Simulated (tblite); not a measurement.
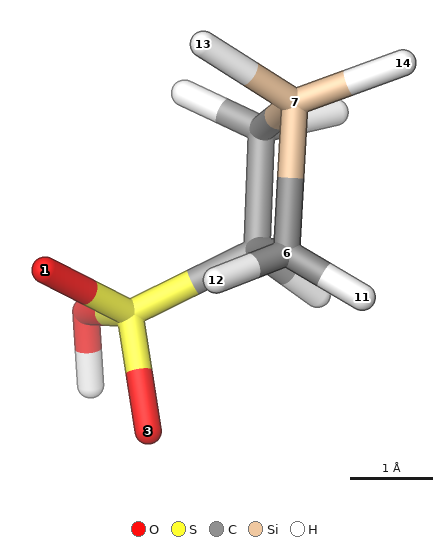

The structure as given in the input (stick view, seen at a tilt; atoms are numbered from 1 in the order of the input). Bond lengths as drawn: C–C 1.51 Å, C–H 1.10 to 1.13 Å, C–S 1.76 Å, C–Si 1.85 to 1.86 Å, H–O 0.98 Å, H–Si 1.45 to 1.47 Å and O–S 1.51 to 1.67 Å.

Run report: C₃H₈O₃SSi, geometry relaxation

- system: C₃H₈O₃SSi, SMILES O=S(=O)(O)C1C[SiH2]C1
- method: GFN2-xTB geometry optimisation, gas phase (tblite 0.8.0)

It belongs to a series of runs on one base structure; here: H on C replaced by SO3H.

### Input
```
{"job": {"kind": "relax", "xc": "GFN2-xTB", "basis": "xTB"}, "charge": 0, "multiplicity": 1}
O     -1.122700    -1.634500     1.438800
S     -1.556200    -0.612700     0.402600
O     -2.089400    -1.399000    -0.774000
O     -2.799000     0.348900     0.961100
C     -0.200300     0.305100    -0.241200
C      0.891600    -0.657300    -0.659000
Si     2.106400     0.119000     0.510600
C      0.586700     1.139500     0.748200
H     -3.557000     0.281200     0.340900
H     -0.561400     0.916700    -1.093000
H      1.114000    -0.570400    -1.728300
H      0.673600    -1.704600    -0.311900
H      2.390800    -0.600000     1.761800
H      3.222500     0.744400    -0.162700
H      0.742500     2.157600     0.283700
H      0.150300     1.175000     1.778400
```

The first line tells a small driver script what to run in tblite; the rest is the geometry in Å.

Hardware: 1 CPU thread, shared host.

Run as:
```bash
OMP_NUM_THREADS=1 python <driver script> task.json out
```

### Output
```
step      E/eV     max force
  0    -751.67707    6.396
  1    -752.30959    1.589
  2    -752.40451    0.959
  3    -752.57010    0.833
  4    -752.61880    0.659
  5    -752.64192    0.435
  6    -752.65861    0.502
  7    -752.67616    0.613
  8    -752.69655    0.373
  9    -752.70778    0.275
 10    -752.71812    0.310
 11    -752.72854    0.394
 12    -752.73685    0.271
 13    -752.74225    0.186
 14    -752.74696    0.210
 15    -752.75307    0.323
 16    -752.76109    0.362
 17    -752.76930    0.250
 18    -752.77611    0.211
 19    -752.78198    0.214
 20    -752.78762    0.224
 21    -752.79384    0.212
 22    -752.79957    0.148
 23    -752.80335    0.128
 24    -752.80537    0.088
 25    -752.80653    0.081
 26    -752.80735    0.062
 27    -752.80805    0.054
 28    -752.80876    0.066
 29    -752.80953    0.080
 30    -752.81036    0.093
 31    -752.81115    0.081
 32    -752.81180    0.068
 33    -752.81230    0.049
 34    -752.81272    0.048
 35    -752.81314    0.053
 36    -752.81358    0.066
 37    -752.81403    0.061
 38    -752.81452    0.060
 39    -752.81513    0.078
 40    -752.81590    0.094
 41    -752.81675    0.089
 42    -752.81752    0.085
 43    -752.81820    0.079
 44    -752.81892    0.079
 45    -752.81974    0.099
 46    -752.82061    0.085
 47    -752.82147    0.094
 48    -752.82247    0.107
 49    -752.82395    0.127
 50    -752.82636    0.161
 51    -752.82987    0.187
 52    -752.83405    0.214
 53    -752.83856    0.166
 54    -752.84255    0.152
 55    -752.84595    0.215
 56    -752.84816    0.261
 57    -752.85327    0.245
 58    -752.85770    0.130
 59    -752.86423    0.157
 60    -752.86661    0.124
 61    -752.86914    0.256
 62    -752.87150    0.119
 63    -752.87385    0.155
 64    -752.87545    0.096
 65    -752.87635    0.068
 66    -752.87693    0.064
 67    -752.87743    0.060
 68    -752.87829    0.061
 69    -752.87896    0.054
 70    -752.87948    0.053
 71    -752.87986    0.054
 72    -752.88032    0.063
 73    -752.88097    0.072
 74    -752.88184    0.075
 75    -752.88277    0.076
 76    -752.88365    0.093
 77    -752.88452    0.085
 78    -752.88545    0.075
 79    -752.88629    0.060
 80    -752.88667    0.133
 81    -752.88691    0.104
 82    -752.88727    0.046
 83    -752.88751    0.035
 84    -752.88778    0.052
 85    -752.88797    0.037
 86    -752.88814    0.031
 87    -752.88828    0.031
 88    -752.88845    0.028
 89    -752.88864    0.033
 90    -752.88881    0.033
 91    -752.88893    0.021
 92    -752.88899    0.047
 93    -752.88904    0.018
 94    -752.88907    0.013
 95    -752.88911    0.011
 96    -752.88913    0.011
 97    -752.88914    0.012
 98    -752.88915    0.010
 99    -752.88917    0.008
```

### Trajectory as extended XYZ (Å, eV, eV/Å), 7 of the 100 frames kept, from step=0 to step=99
```
16
Properties=species:S:1:pos:R:3:forces:R:3 step=0 energy=-751.67707
O    -1.1227   -1.6345    1.4388   -0.7790   3.4740  -1.7140
S    -1.5562   -0.6127    0.4026   -1.3190  -6.2530  -0.2610
O    -2.0894   -1.3990   -0.7740    0.6310   2.4810   2.1090
O    -2.7990    0.3489    0.9611    0.4720  -0.3560  -0.9100
C    -0.2003    0.3051   -0.2412    0.4140   1.3940  -0.6180
C     0.8916   -0.6573   -0.6590   -0.4170  -1.6730  -0.4890
Si    2.1064    0.1190    0.5106    1.5470  -0.6960   1.1500
C     0.5867    1.1395    0.7482   -1.0480   2.0830   0.5860
H    -3.5570    0.2812    0.3409    0.8060  -0.0670   0.5830
H    -0.5614    0.9167   -1.0930   -0.2570  -0.5430   0.5370
H     1.1140   -0.5704   -1.7283   -0.2180  -0.6050   0.2570
H     0.6736   -1.7046   -0.3119   -0.0700   0.8910  -0.9180
H     2.3908   -0.6000    1.7618    0.1960   0.0070  -0.2800
H     3.2225    0.7444   -0.1627    0.3270   0.1800  -0.0520
H     0.7425    2.1576    0.2837   -0.5230  -0.6470   1.0680
H     0.1503    1.1750    1.7784    0.2380   0.3280  -1.0460
16
Properties=species:S:1:pos:R:3:forces:R:3 step=16 energy=-752.76109
O    -1.0647   -1.4411    1.5035    0.0540   0.0340  -0.0210
S    -1.5035   -0.6956    0.3683   -0.1170   0.3420   0.0200
O    -2.1488   -1.3806   -0.7116   -0.0460  -0.2350  -0.0020
O    -2.5817    0.4210    0.8656   -0.0140  -0.0300   0.0330
C    -0.1940    0.3231   -0.3120    0.0120   0.0610   0.1060
C     0.8875   -0.6840   -0.6828    0.0290  -0.0640  -0.0580
Si    2.0928    0.0955    0.5725   -0.1190  -0.0280   0.1900
C     0.5126    1.1743    0.7383   -0.0020   0.0410   0.0260
H    -3.4022    0.2634    0.3935    0.0190   0.0630   0.0510
H    -0.6648    0.8625   -1.1275    0.0220  -0.0290  -0.0390
H     1.1530   -0.6673   -1.7318    0.0770  -0.0200  -0.1710
H     0.5463   -1.6858   -0.4383    0.0800  -0.1040  -0.0470
H     2.5276   -0.6760    1.7304   -0.0800  -0.0290   0.0030
H     3.2364    0.7461   -0.0525    0.1120   0.1380  -0.0980
H     0.5909    2.2227    0.4390   -0.0340  -0.1400   0.1090
H     0.0051    1.1306    1.7015    0.0070   0.0010  -0.1020
16
Properties=species:S:1:pos:R:3:forces:R:3 step=33 energy=-752.81230
O    -0.9868   -1.3107    1.5587    0.0080  -0.0430   0.0230
S    -1.4895   -0.6677    0.3876    0.0140   0.0340   0.0170
O    -2.1894   -1.4628   -0.5792   -0.0170  -0.0020   0.0180
O    -2.5229    0.5017    0.8544    0.0030  -0.0270  -0.0140
C    -0.1852    0.2966   -0.3724    0.0170   0.0290   0.0030
C     0.9217   -0.6924   -0.7354    0.0100   0.0020  -0.0150
Si    2.0615    0.0806    0.5909   -0.0010  -0.0060   0.0310
C     0.4703    1.1320    0.7220    0.0230   0.0020   0.0150
H    -3.3773    0.3436    0.4511   -0.0180   0.0130  -0.0040
H    -0.6345    0.8367   -1.1986   -0.0460   0.0030  -0.0070
H     1.2329   -0.6307   -1.7749    0.0070   0.0120  -0.0320
H     0.6017   -1.7144   -0.5457    0.0060  -0.0050  -0.0070
H     2.4432   -0.7412    1.7298   -0.0060  -0.0050   0.0050
H     3.1858    0.8241    0.0155    0.0430  -0.0090   0.0030
H     0.5280    2.1940    0.4921   -0.0100  -0.0280  -0.0170
H    -0.0670    1.0195    1.6600   -0.0340   0.0300  -0.0180
16
Properties=species:S:1:pos:R:3:forces:R:3 step=50 energy=-752.82636
O    -0.9067   -1.3015    1.6109    0.1260  -0.0480   0.0370
S    -1.4560   -0.7000    0.4411   -0.0490   0.1380   0.0450
O    -2.1955   -1.5229   -0.4669   -0.0430  -0.1010  -0.1180
O    -2.4763    0.4755    0.9207   -0.0330   0.0130   0.0180
C    -0.2138    0.2785   -0.4008    0.0810   0.0320   0.0750
C     0.9313   -0.6531   -0.7917    0.0740  -0.0030   0.0200
Si    2.0120    0.0501    0.6286   -0.0510  -0.0690   0.0620
C     0.4400    1.1474    0.6701    0.1010   0.0600   0.0220
H    -3.3153    0.3877    0.4658    0.0150  -0.0280   0.0030
H    -0.7254    0.7873   -1.2140   -0.0070  -0.0250   0.0420
H     1.2788   -0.4677   -1.8063    0.0180  -0.0570  -0.0030
H     0.6619   -1.7048   -0.7108   -0.0810   0.0710  -0.0390
H     2.2954   -0.8196    1.7667   -0.0760   0.0490  -0.0630
H     3.2306    0.7334    0.1732   -0.0580   0.0090  -0.0080
H     0.5583    2.1883    0.3707   -0.0200  -0.0390  -0.0190
H    -0.1269    1.1303    1.5987    0.0030  -0.0040  -0.0740
16
Properties=species:S:1:pos:R:3:forces:R:3 step=66 energy=-752.87693
O    -0.6164   -1.2680    1.5955   -0.0170  -0.0060  -0.0170
S    -1.3412   -0.7271    0.4904   -0.0130   0.0340  -0.0120
O    -2.0756   -1.6173   -0.3592    0.0030  -0.0190   0.0140
O    -2.4201    0.3317    1.0885    0.0130   0.0130  -0.0240
C    -0.2443    0.3304   -0.4516    0.0180   0.0070   0.0110
C     0.9004   -0.5954   -0.8492    0.0170   0.0000   0.0060
Si    1.8513   -0.0556    0.7265   -0.0220  -0.0110   0.0110
C     0.4286    1.2218    0.5807    0.0300   0.0010   0.0100
H    -3.2047    0.3439    0.5369   -0.0140  -0.0380   0.0490
H    -0.8395    0.7931   -1.2358    0.0310  -0.0190  -0.0180
H     1.3691   -0.3008   -1.7870   -0.0490  -0.0100  -0.0180
H     0.5777   -1.6309   -0.9347    0.0100   0.0370  -0.0150
H     1.9509   -0.9515    1.8613   -0.0090   0.0180   0.0000
H     3.1437    0.5537    0.3769    0.0070  -0.0140   0.0210
H     0.7146    2.1880    0.1683   -0.0040   0.0070  -0.0060
H    -0.2019    1.3930    1.4485   -0.0020  -0.0020  -0.0100
16
Properties=species:S:1:pos:R:3:forces:R:3 step=82 energy=-752.88727
O    -0.6040   -1.2448    1.5664   -0.0160  -0.0210   0.0080
S    -1.3356   -0.6981    0.4667    0.0010  -0.0020   0.0010
O    -2.0788   -1.5939   -0.3698   -0.0040  -0.0090   0.0000
O    -2.4157    0.3618    1.0622    0.0090   0.0150  -0.0020
C    -0.2301    0.3503   -0.4712    0.0060  -0.0050  -0.0080
C     0.9051   -0.5914   -0.8585    0.0210   0.0040   0.0050
Si    1.8428   -0.0687    0.7330   -0.0070   0.0400   0.0060
C     0.4467    1.2351    0.5647   -0.0120   0.0140  -0.0170
H    -3.2788    0.1903    0.6823   -0.0140  -0.0040   0.0090
H    -0.8107    0.8134   -1.2651   -0.0050   0.0030   0.0050
H     1.3723   -0.3062   -1.8001    0.0150   0.0030   0.0160
H     0.5686   -1.6221   -0.9448    0.0050   0.0120  -0.0030
H     1.8922   -0.9365    1.8909    0.0180  -0.0240   0.0020
H     3.1633    0.5066    0.4260   -0.0380  -0.0210  -0.0140
H     0.7481    2.1961    0.1494   -0.0010  -0.0170   0.0140
H    -0.1930    1.4169    1.4241    0.0210   0.0110  -0.0220
16
Properties=species:S:1:pos:R:3:forces:R:3 step=99 energy=-752.88917
O    -0.6078   -1.2409    1.5626   -0.0030  -0.0010  -0.0040
S    -1.3352   -0.6926    0.4595   -0.0040   0.0000  -0.0010
O    -2.0829   -1.5916   -0.3695   -0.0020   0.0000   0.0030
O    -2.4110    0.3792    1.0453   -0.0040  -0.0060   0.0010
C    -0.2274    0.3517   -0.4795    0.0010   0.0020   0.0020
C     0.9120   -0.5875   -0.8580    0.0000   0.0010  -0.0010
Si    1.8292   -0.0737    0.7473   -0.0020   0.0010  -0.0080
C     0.4454    1.2399    0.5555    0.0020   0.0010   0.0010
H    -3.2936    0.1474    0.7510    0.0060   0.0020   0.0030
H    -0.8091    0.8117   -1.2743    0.0010  -0.0010   0.0000
H     1.3968   -0.2887   -1.7860    0.0050  -0.0010  -0.0040
H     0.5779   -1.6165   -0.9642   -0.0020  -0.0010   0.0020
H     1.8820   -0.9533    1.8963    0.0050  -0.0020   0.0040
H     3.1514    0.4904    0.4326   -0.0030   0.0030   0.0070
H     0.7649    2.1911    0.1324    0.0010   0.0000   0.0010
H    -0.2002    1.4423    1.4049    0.0010   0.0010  -0.0050
```

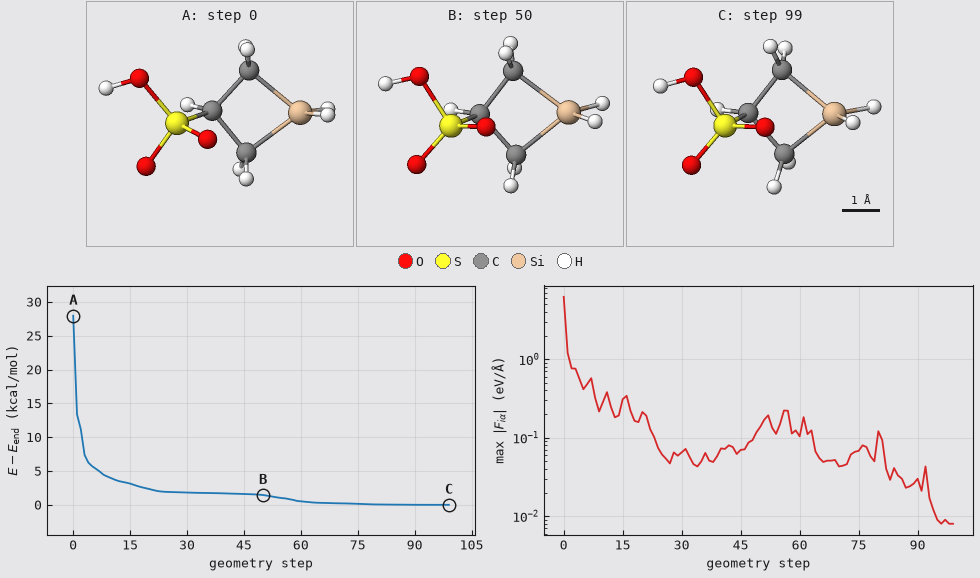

Frames of the relaxation (ball-and-stick view, seen at a tilt) above the curves, on which the letters mark them (steps are counted from 0).

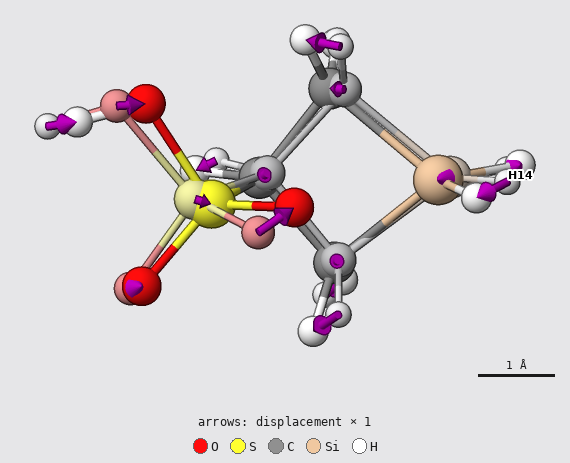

Start (faint) and end (solid) with the displacements as pink arrows, at true length (ball-and-stick view, seen at a tilt). The two geometries are laid on each other by the best rigid fit. Over 99 geometry steps the energy falls by 28.0 kcal/mol. The largest force component goes from 6.3 to 0.008 eV/Å. The largest move after the best rigid fit is that of H12, 0.68 Å. By element the largest moves are H 0.68 Å, O 0.64 Å, Si 0.42 Å, C 0.24 Å, S 0.23 Å. Among the contacts that change: O1–S2 1.518 → 1.431 Å, S2–O3 1.512 → 1.433 Å, Si7–C8 1.846 → 1.918 Å, C6–Si7 1.856 → 1.919 Å. Among the angles that change: C8–Si7–H13 108.7° → 121.5°, S2–C5–C8 116.7° → 104.9°, O1–S2–O3 106.4° → 118.1°. (Atoms are counted from 1 in the order of the input.)

### Summary

```json
{"quantity": "outcome", "value": "converged"}
{"quantity": "total energy", "value": "−752.8892 eV"}
{"quantity": "wall time", "value": "0.62 s"}
{"quantity": "peak memory", "value": "0.18 GiB"}
```

Hardware used: one thread of Arm Neoverse V2. The machine was shared with other jobs.
